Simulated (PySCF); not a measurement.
Excited-state calculation, with input and output: BSi₂H₇O₅

- system: BSi₂H₇O₅
- method: TDDFT CAM-B3LYP/def2-SVPD, vertical, gas phase, core orbitals frozen in the response (PySCF 2.14.0)

The geometry comes from this level: PBE0-D3(BJ)/def2-SVP.

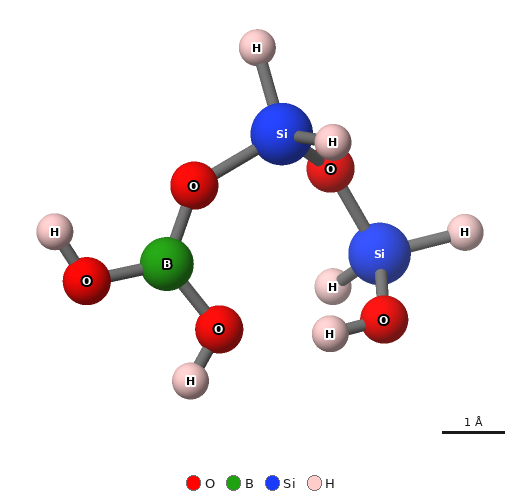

**Figure 1.** The structure as given in the input (ball-and-stick view, seen at a tilt). Bond lengths as drawn: B–O 1.36 to 1.38 Å, H–O 0.96 to 0.97 Å, H–Si 1.48 to 1.49 Å and O–Si 1.64 to 1.67 Å.

### Input
```
{"job": {"kind": "uv", "xc": "CAM-B3LYP", "basis": "def2-SVPD", "nstates": 6, "ntriplets": 2, "ip": true}, "charge": 0, "multiplicity": 1}
O     -1.613137    -0.512559     0.418790
B     -1.633229     0.822609     0.080126
O     -2.845506     1.400133    -0.135454
O     -0.481539     1.527511    -0.037276
Si     1.164787     1.324275     0.156435
O      1.694027    -0.016280    -0.634608
Si     1.531847    -1.675729    -0.524488
O      0.656086    -2.066712     0.816466
H     -2.504004    -0.879407     0.442133
H     -2.758448     2.327553    -0.377052
H      1.446508     1.236056     1.614795
H      1.795595     2.514384    -0.461137
H      0.879425    -2.117064    -1.790443
H      2.877579    -2.282902    -0.373928
H     -0.223279    -1.649131     0.828044
```

The first line tells a small driver script what to run in PySCF; the rest is the geometry in Å.

Machine: 1 CPU thread, shared host.

Command:
```bash
OMP_NUM_THREADS=1 python <driver script> task.json out
```

### What the program printed
```
coarse grid: 14104 points
cycle   1  E = -983.4606589160  dE =  1.092e+00  |g| = 1.325e+00  |ddm| = 7.510e+00
cycle   2  E = -983.2976458519  dE =  1.630e-01  |g| = 1.653e+00  |ddm| = 4.502e+00
cycle   3  E = -983.7860413782  dE = -4.884e-01  |g| = 9.300e-02  |ddm| = 1.969e+00
cycle   4  E = -983.7871291254  dE = -1.088e-03  |g| = 5.982e-02  |ddm| = 2.297e-01
cycle   5  E = -983.7877662359  dE = -6.371e-04  |g| = 9.512e-03  |ddm| = 7.407e-02
cycle   6  E = -983.7877830542  dE = -1.682e-05  |g| = 2.676e-03  |ddm| = 3.526e-02
cycle   7  E = -983.7877841971  dE = -1.143e-06  |g| = 1.222e-03  |ddm| = 4.280e-03
final grid: 128704 points
cycle   8  E = -983.9513377969  dE = -3.757e-05  |g| = 2.962e-03  |ddm| = 9.342e-02
cycle   9  E = -983.9513374097  dE =  3.873e-07  |g| = 3.534e-03  |ddm| = 8.444e-03
cycle  10  E = -983.9513395776  dE = -2.168e-06  |g| = 3.284e-04  |ddm| = 3.381e-03
cycle  11  E = -983.9513395950  dE = -1.741e-08  |g| = 2.222e-04  |ddm| = 9.902e-04
cycle  12  E = -983.9513396040  dE = -8.959e-09  |g| = 4.031e-05  |ddm| = 3.118e-04
cycle  13  E = -983.9513396043  dE = -3.761e-10  |g| = 1.209e-05  |ddm| = 1.025e-04
```

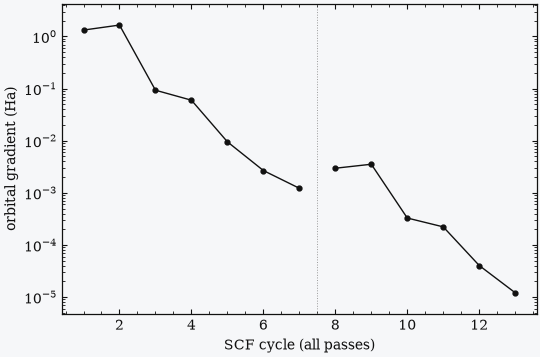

**Figure 2.** Convergence of the self-consistent field: orbital gradient against the SCF cycle. The dotted line marks the change from a coarse to the final integration grid. The first 7 cycles use a coarse grid, the final grid takes over at cycle 8, and the field converges after 13 cycles in all.

```
converged SCF energy = -983.9513396043

Static polarisability (au): isotropic 79.455, principal 68.969 81.469 87.926

Singlet excitations
state   eV       nm        f      main configurations
  1   7.8133    158.7   0.00366   H->L 0.60, H->L+1 0.08
  2   7.9546    155.9   0.01492   H-1->L 0.51, H->L+1 0.10
  3   8.0205    154.6   0.00165   H->L+2 0.42, H->L+3 0.25
  4   8.2814    149.7   0.00693   H-1->L+2 0.43, H-1->L+3 0.10, H->L+6 0.09
  5   8.3637    148.2   0.00869   H-4->L 0.68
  6   8.5247    145.4   0.02850   H-2->L 0.47, H-5->L 0.09

Triplet excitations (Tamm-Dancoff, eV): 7.5518 7.6081
Vertical ionisation energy (delta-SCF) = 10.8083 eV
```

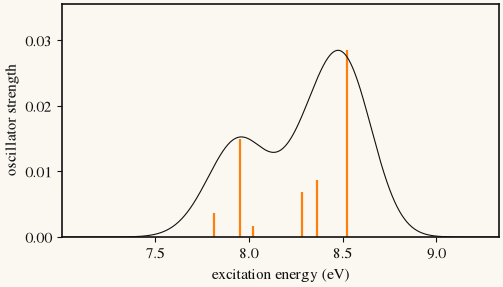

**Figure 3.** Computed excitations as sticks (degenerate states added up, dark ones marked on the axis), with a Gaussian envelope of 0.35 eV full width at half maximum, scaled to the tallest. Of the 6 states the lowest lies at 7.81 eV (f = 0.004); the strongest line is at 8.52 eV, or 145 nm (f = 0.029).

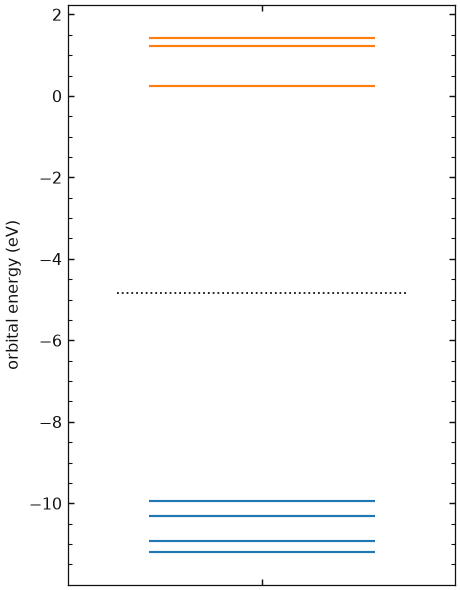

**Figure 4.** Orbital energies near the frontier; the dotted line parts filled from empty levels, and levels within 0.02 eV of each other stand side by side. Highest filled −9.93 eV, lowest empty 0.23 eV, 10.16 eV apart.

### Key numbers

| quantity | value |
| --- | --- |
| outcome | converged |
| total energy | −983.951340 hartree |
| HOMO | −9.93 eV |
| LUMO | 0.23 eV |
| dipole moment | 2.63 D |
| mean polarisability | 79.45 a.u. |
| vertical ionisation energy | 10.81 eV |
| lowest singlet excitation | 7.81 eV |
| wall time | 6.8 min |
| peak memory | 1.3 GiB |

Hardware: one thread of Arm Neoverse V1. The machine was shared with other jobs.
